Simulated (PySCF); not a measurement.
# 4-cyanobenzaldehyde: a tour of settings

Which settings matter for 4-cyanobenzaldehyde (`N#Cc1ccc(C=O)cc1`)?

The runs use PySCF 2.14.0, with density-fitted response routines of our own; the level of theory stands in each step. All values are computed, except where a source is named. Atoms are numbered from 0 throughout.

## 1. The molecule as given

15 atoms, charge 0, multiplicity 1; geometry from: GFN2-xTB.

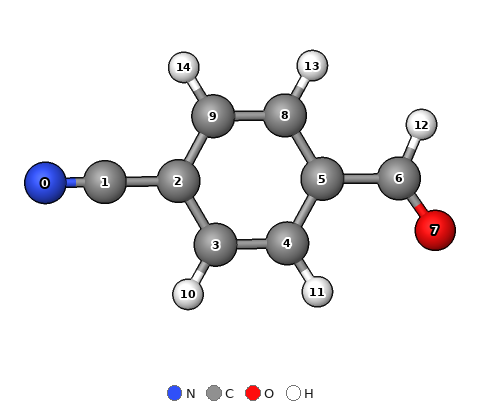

The starting geometry (nitrogen blue, carbon grey, oxygen red, hydrogen white), atoms numbered; sticks join atoms by distance.

## 2. Indirect couplings: CAM-B3LYP/6-31++G**

The job: settings as JSON, then the geometry in Å.

```
{"job": {"kind": "j", "xc": "CAM-B3LYP", "basis": "6-31++G**", "scf": {"guess": "vsap"}}, "charge": 0, "multiplicity": 1}
N      4.091984     0.023447     0.644728
C      2.960155     0.017676     0.466225
C      1.562271     0.010106     0.245419
C      0.880382     1.217766     0.075552
C     -0.480907     1.203202    -0.139035
C     -1.175274    -0.007658    -0.186744
C     -2.628898    -0.003168    -0.417128
O     -3.300060     0.982347    -0.576080
C     -0.487326    -1.209584    -0.016519
C      0.875177    -1.205516     0.198919
H      1.425470     2.149078     0.114066
H     -1.035650     2.119727    -0.274183
H     -3.080364    -1.015040    -0.434600
H     -1.028408    -2.144087    -0.054432
H      1.417034    -2.130305     0.331898
```

With the program's defaults for keys left out, this is: CAM-B3LYP/6-31++G** indirect spin-spin coupling, non-relativistic, gas phase.

Started as:

```
OMP_NUM_THREADS=1 python probes_run.py task.json out
```

One launch serves the whole session: the jobs run in the order shown.

Log:

```text
final grid: 138728 points
cycle   1  E = -436.3101007210  dE =  1.851e-01  |g| = 2.201e+00  |ddm| = 6.851e+01
cycle   2  E = -429.9666288067  dE =  6.343e+00  |g| = 4.108e+00  |ddm| = 6.900e+01
cycle   3  E = -437.1462883303  dE = -7.180e+00  |g| = 1.220e+00  |ddm| = 2.173e+01
cycle   4  E = -437.5749332959  dE = -4.286e-01  |g| = 2.366e-01  |ddm| = 1.118e+01
cycle   5  E = -437.5939115837  dE = -1.898e-02  |g| = 1.755e-01  |ddm| = 5.375e+00
cycle   6  E = -437.5999601969  dE = -6.049e-03  |g| = 5.931e-02  |ddm| = 1.204e+00
cycle   7  E = -437.6007187833  dE = -7.586e-04  |g| = 2.217e-02  |ddm| = 3.779e-01
cycle   8  E = -437.6008389420  dE = -1.202e-04  |g| = 7.526e-03  |ddm| = 2.698e-01
cycle   9  E = -437.6008582941  dE = -1.935e-05  |g| = 3.205e-03  |ddm| = 1.874e-01
cycle  10  E = -437.6008610119  dE = -2.718e-06  |g| = 8.709e-04  |ddm| = 4.431e-02
cycle  11  E = -437.6008612017  dE = -1.898e-07  |g| = 4.878e-04  |ddm| = 1.924e-02
cycle  12  E = -437.6008612583  dE = -5.662e-08  |g| = 9.806e-05  |ddm| = 3.396e-03
cycle  13  E = -437.6008612627  dE = -4.368e-09  |g| = 5.367e-05  |ddm| = 2.941e-03
cycle  14  E = -437.6008612640  dE = -1.318e-09  |g| = 2.125e-05  |ddm| = 1.466e-03
cycle  15  E = -437.6008612642  dE = -2.195e-10  |g| = 5.587e-06  |ddm| = 5.624e-04
converged SCF energy = -437.6008612642

Indirect spin-spin couplings (Hz)
  i      j    bonds     total        FC       PSO       DSO        SD
  0 N   10 H    4      0.443     0.314     0.074     0.055         -
  0 N   11 H    5     -0.234    -0.257    -0.081     0.104         -
  0 N   13 H    5     -0.221    -0.245    -0.082     0.106         -
  0 N   14 H    4      0.462     0.330     0.078     0.055         -
  1 C   10 H    3      4.970     4.808    -0.046     0.208         -
  1 C   11 H    4      0.192     0.244     0.189    -0.241         -
  1 C   14 H    3      5.051     4.889    -0.046     0.209         -
  2 C   10 H    2     -1.621    -0.525    -0.890    -0.207         -
  2 C   11 H    3      7.797     8.043     0.172    -0.419         -
  2 C   12 H    5      0.240     0.336     0.112    -0.209         -
  2 C   13 H    3      7.296     7.547     0.177    -0.428         -
  2 C   14 H    2     -2.050    -0.925    -0.919    -0.207         -
  3 C   10 H    1    169.927   169.100    -0.114     0.942         -
  3 C   11 H    2     -1.157     0.091    -0.950    -0.298         -
  3 C   12 H    4      0.522     0.628     0.207    -0.313         -
  3 C   13 H    4     -2.305    -2.185     0.298    -0.419         -
  3 C   14 H    3      5.150     5.436     0.197    -0.483         -
  4 C   10 H    2     -1.674    -0.383    -0.989    -0.303         -
  4 C   11 H    1    171.234   170.516    -0.270     0.988         -
  4 C   12 H    3      2.171     2.275     0.316    -0.421         -
  4 C   13 H    3      5.043     5.311     0.210    -0.477         -
  4 C   14 H    4     -2.401    -2.265     0.279    -0.415         -
  5 C   10 H    3      6.033     6.263     0.196    -0.426         -
  5 C   11 H    2     -2.498    -1.251    -1.095    -0.152         -
  5 C   12 H    2     21.930    22.335    -0.365    -0.040         -
  5 C   13 H    2     -1.832    -0.571    -1.065    -0.196         -
  5 C   14 H    3      6.142     6.389     0.180    -0.427         -
  6 C   11 H    3      3.343     3.448    -0.174     0.069         -
  6 C   12 H    1    181.386   181.214    -0.911     1.083         -
  6 C   13 H    3      5.459     5.444    -0.189     0.205         -
  7 O   10 H    5     -0.238    -0.291    -0.048     0.102         -
  7 O   11 H    4      0.241     0.386     0.019    -0.163         -
  7 O   12 H    2     -1.882    -5.253     2.995     0.376         -
  7 O   13 H    4      0.726     0.547     0.007     0.173         -
  7 O   14 H    5     -0.239    -0.404     0.008     0.157         -
  8 C   10 H    4     -2.374    -2.234     0.278    -0.418         -
  8 C   11 H    3      5.206     5.471     0.209    -0.474         -
  8 C   12 H    3      1.024     1.101    -0.265     0.188         -
  8 C   13 H    1    163.974   163.115    -0.097     0.956         -
  8 C   14 H    2     -1.903    -0.660    -0.931    -0.312         -
  9 C   10 H    3      5.174     5.457     0.200    -0.483         -
  9 C   11 H    4     -2.397    -2.279     0.294    -0.412         -
  9 C   12 H    4     -0.287    -0.223     0.126    -0.191         -
  9 C   13 H    2     -1.639    -0.366    -0.973    -0.300         -
  9 C   14 H    1    169.334   168.468    -0.074     0.939         -
 10 H   11 H    3      8.210     8.376     0.122    -0.289         -
 10 H   12 H    5      0.388     0.811     0.899    -1.322         -
 10 H   13 H    5      0.235     0.851     1.205    -1.821         -
 10 H   14 H    4      0.378     1.015     1.260    -1.897         -
 11 H   12 H    4     -0.788    -0.184     1.181    -1.785         -
 11 H   13 H    4      0.390     1.043     1.241    -1.894         -
 11 H   14 H    5      0.289     0.897     1.196    -1.803         -
 12 H   13 H    4      0.615    -0.069    -1.251     1.935         -
 12 H   14 H    5     -0.229    -0.043     0.511    -0.698         -
 13 H   14 H    3      8.001     8.183     0.120    -0.301         -
```

It took 83 s on 1 thread of Arm Neoverse N1, shared host; peak memory 1 GiB.

The basis is not made for couplings: without tight functions at the nuclei these values are rough.

Couplings of 1 Hz or more, nine at most for each number of bonds, with means over like pairs (isotopes 13C, 1H, 15N, 17O):

| pair | bonds | J (Hz) | Fermi contact (Hz) | dihedral (°) |
| --- | --- | --- | --- | --- |
| C6–H12 | 1 | 181.4 | 181.2 | – |
| C3–H10 | 1 | 169.6 | 168.8 | – |
| C4–H11 | 1 | 167.6 | 166.8 | – |
| C5–H12 | 2 | 21.9 | 22.3 | – |
| C5–H11 | 2 | -2.2 | -0.9 | – |
| O7–H12 | 2 | -1.9 | -5.3 | – |
| C2–H10 | 2 | -1.8 | -0.7 | – |
| C4–H10 | 2 | -1.8 | -0.5 | – |
| C3–H11 | 2 | -1.4 | -0.1 | – |
| H10–H11 | 3 | 8.1 | 8.3 | 0 |
| C2–H11 | 3 | 7.5 | 7.8 | -180 |
| C5–H10 | 3 | 6.1 | 6.3 | -180 |
| C3–H14 | 3 | 5.2 | 5.4 | 180 |
| C4–H13 | 3 | 5.1 | 5.4 | -180 |
| C1–H10 | 3 | 5.0 | 4.8 | 0 |
| C6–H11 | 3 | 4.4 | 4.4 | 0 |
| C4–H12 | 3 | 1.6 | 1.7 | – |
| C4–H14 | 4 | -2.4 | -2.2 | – |
| C3–H13 | 4 | -2.4 | -2.2 | – |

The spin-dipole term was not solved, so all couplings lack that part.

The response was solved for the nuclei of H alone, so couplings that need other nuclei can be missing.

Quadrupole couplings from the field gradients of the same density:

| atom | isotope | eQq/h (MHz) | η |
| --- | --- | --- | --- |
| O7 | 17O | 11.3 | 0.45 |
| N0 | 14N | -3.800 | 0.06 |

## 3. Nuclear shieldings: BHandHLYP/def2-SVPD

The job, as its differences from that of step 2:

```diff
@@ -1,2 +1,2 @@
-{"job": {"kind": "j", "xc": "CAM-B3LYP", "basis": "6-31++G**", "scf": {"guess": "vsap"}}, "charge": 0, "multiplicity": 1}
+{"job": {"kind": "nmr", "xc": "BHandHLYP", "basis": "def2-SVPD", "pop": false}, "charge": 0, "multiplicity": 1}
 N      4.091984     0.023447     0.644728
```

Method: GIAO BHandHLYP/def2-SVPD NMR shielding, non-relativistic, gas phase.

Log:

```text
coarse grid: 13936 points
cycle   1  E = -437.0237124427  dE =  2.236e+00  |g| = 8.334e-01  |ddm| = 1.727e+01
cycle   2  E = -436.7856442205  dE =  2.381e-01  |g| = 1.412e+00  |ddm| = 5.576e+00
cycle   3  E = -437.1906199465  dE = -4.050e-01  |g| = 5.521e-02  |ddm| = 3.653e+00
cycle   4  E = -437.1911785228  dE = -5.586e-04  |g| = 4.882e-02  |ddm| = 3.868e-01
cycle   5  E = -437.1917221541  dE = -5.436e-04  |g| = 1.489e-02  |ddm| = 1.595e-01
cycle   6  E = -437.1917650520  dE = -4.290e-05  |g| = 5.932e-03  |ddm| = 4.517e-02
cycle   7  E = -437.1917740057  dE = -8.954e-06  |g| = 1.806e-03  |ddm| = 1.976e-02
final grid: 138728 points
cycle   8  E = -437.2501012959  dE = -2.224e-05  |g| = 3.543e-03  |ddm| = 3.144e-01
cycle   9  E = -437.2500992264  dE =  2.070e-06  |g| = 4.921e-03  |ddm| = 2.738e-02
cycle  10  E = -437.2501045685  dE = -5.342e-06  |g| = 5.108e-04  |ddm| = 1.578e-02
cycle  11  E = -437.2501046267  dE = -5.823e-08  |g| = 2.022e-04  |ddm| = 2.739e-03
cycle  12  E = -437.2501046367  dE = -9.992e-09  |g| = 7.523e-05  |ddm| = 9.068e-04
cycle  13  E = -437.2501046382  dE = -1.559e-09  |g| = 3.388e-05  |ddm| = 2.997e-04
cycle  14  E = -437.2501046386  dE = -3.055e-10  |g| = 1.492e-05  |ddm| = 1.143e-04
converged SCF energy = -437.2501046386

GIAO shielding tensors (ppm)
atom      isotropic    diamagn.    paramagn.     s11        s22        s33       span
  0 N      -24.922     314.691    -339.612   -161.343   -151.883    238.460    399.803
  1 C       83.858     218.196    -134.338    -29.567    -18.554    299.695    329.263
  2 C       75.509     350.092    -274.584    -31.878     74.688    183.717    215.595
  3 C       61.512     325.860    -264.348    -42.695     42.158    185.074    227.769
  4 C       65.580     310.070    -244.490    -37.377     35.740    198.378    235.755
  5 C       56.061     334.508    -278.447    -34.969     23.339    179.813    214.782
  6 C        7.920     231.701    -223.781    -78.160     -1.291    103.211    181.371
  7 O     -278.864     384.087    -662.951   -872.879   -368.526    404.812   1277.692
  8 C       61.683     309.370    -247.687    -36.714     33.762    188.002    224.716
  9 C       61.608     310.517    -248.908    -43.201     43.670    184.356    227.557
 10 H       23.877      17.335       6.542     20.210     22.988     28.434      8.223
 11 H       23.306      23.059       0.247     19.280     23.098     27.539      8.259
 12 H       21.921      25.744      -3.823     19.284     22.156     24.322      5.038
 13 H       23.977      27.083      -3.106     21.233     23.548     27.150      5.917
 14 H       23.847      24.067      -0.220     20.285     22.870     28.386      8.101
```

It took 73 s on 1 thread of Arm Neoverse N1, shared host; peak memory 0.99 GiB.

The references, computed at this level on geometries of the same kind, shield at (ppm): 1H TMS 32.08, 13C TMS 194.1, 15N NH3 267.8, 17O H2O 337.3. Their shielding less the atom's gives the shift. The references are single molecules in the gas phase, so shifts against H2O, NH3, PH3, H3PO4 or CFCl3 are not on the usual liquid scales and can be off by tens of ppm. Atoms listed in one row are averaged.

| atoms | environment | σ (ppm) | δ (ppm) |
| --- | --- | --- | --- |
| C6 | aldehyde carbonyl carbon | 7.9 | 186.1 |
| C5 | substituted aromatic carbon | 56.1 | 138.0 |
| C3, C9 | aromatic CH | 61.6 | 132.5 |
| C4, C8 | aromatic CH | 63.6 | 130.4 |
| C2 | substituted aromatic carbon | 75.5 | 118.6 |
| C1 | nitrile carbon | 83.9 | 110.2 |
| H12 | hydrogen on an aldehyde carbonyl carbon | 21.92 | 10.16 |
| H11, H13 | hydrogen on an aromatic CH | 23.64 | 8.44 |
| H10, H14 | hydrogen on an aromatic CH | 23.86 | 8.22 |
| N0 | nitrile nitrogen | -24.9 | 292.7 |
| O7 | aldehyde oxygen | -278.9 | 616.2 |

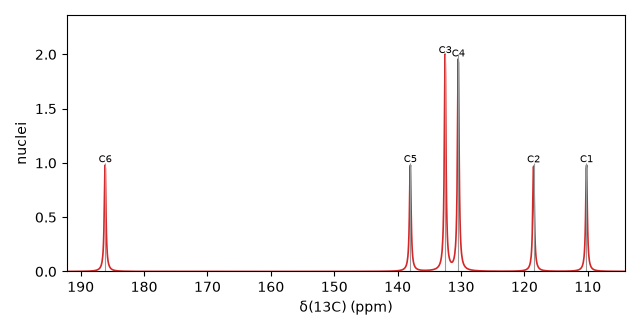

13C lines at the computed shifts, without couplings. Lines are broadened to a width of 0.30 ppm (Lorentzian).

Ring of atoms C2, C3, C4, C5, C8, C9: NICS(0) -8.2, NICS(1) -10.4, NICS(1)zz -27.6 ppm (means of both faces).

Orbitals, density, ELF and potential are computed afterwards from the orbital file.

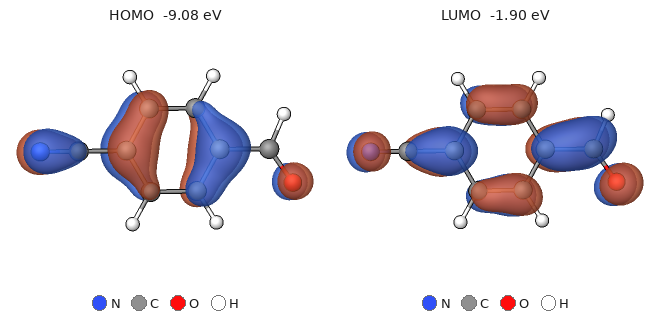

BHandHLYP/def2-SVPD orbitals near the gap, drawn at the value that encloses 70 % of each; the two colours are the two signs.

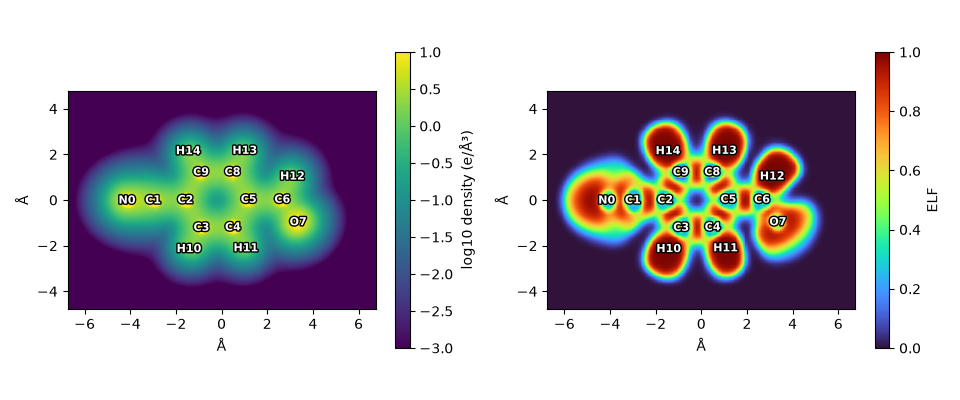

Density (left) and ELF (right) in a plane through or near 15 of the atoms.

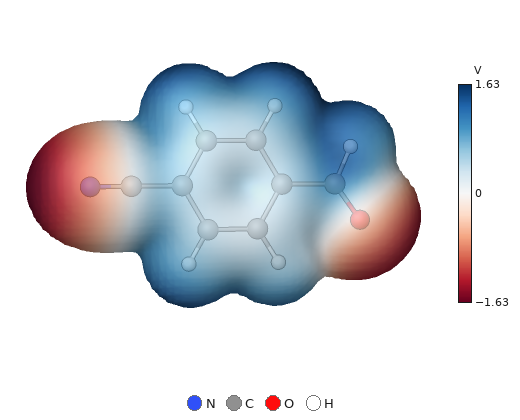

The potential that a unit positive charge feels on the 0.002 e/bohr³ surface, from -1.61 V near N0 to 1.63 V near H13.

(Continued in part 2 of 2.)
